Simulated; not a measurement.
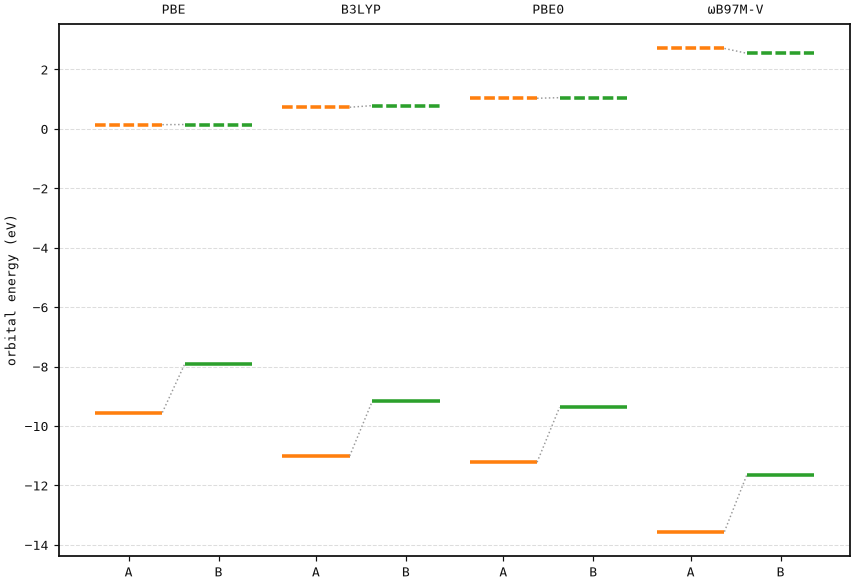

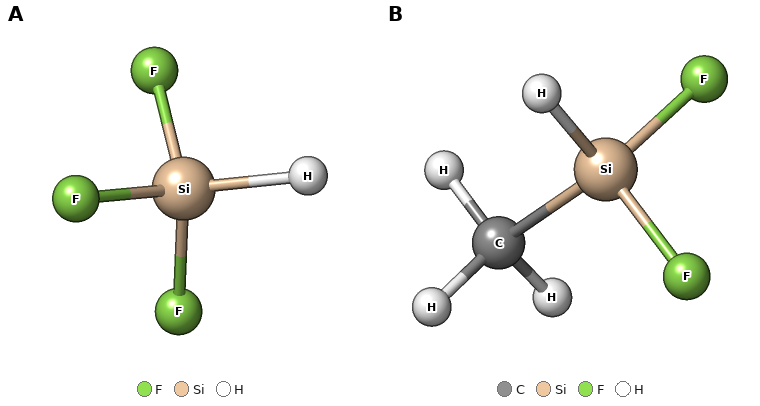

One change: A, SiHF₃ (SMILES F[SiH](F)F), becomes B, CH₄F₂Si (SMILES C[SiH](F)F). F on Si is replaced by CH₃. HOMO (solid) and LUMO (dashed) computed in def2-TZVPP at PBE0-D4/def2-TZVP geometries, both minima by their frequencies, gas phase. Empty levels above zero depend strongly on the basis.

Q: What does the change do to HOMO and LUMO?

A: PBE: the HOMO rises by 1.64 eV, the LUMO hardly moves, and the separation goes from 9.69 to 8.05 eV. B3LYP: the HOMO rises by 1.83 eV, the LUMO rises by 0.05 eV, and the separation goes from 11.73 to 9.95 eV. PBE0: the HOMO rises by 1.85 eV, the LUMO rises by 0.02 eV, and the separation goes from 12.25 to 10.42 eV. ωB97M-V: the HOMO rises by 1.92 eV, the LUMO falls by 0.16 eV, and the separation goes from 16.26 to 14.18 eV.

Q: Do the functionals agree on the effect?

A: Not on every direction; the HOMO shift lies between 1.64 and 1.92 eV and the LUMO shift between −0.16 and 0.05 eV, while the separations themselves differ by up to 6.6 eV between functionals.
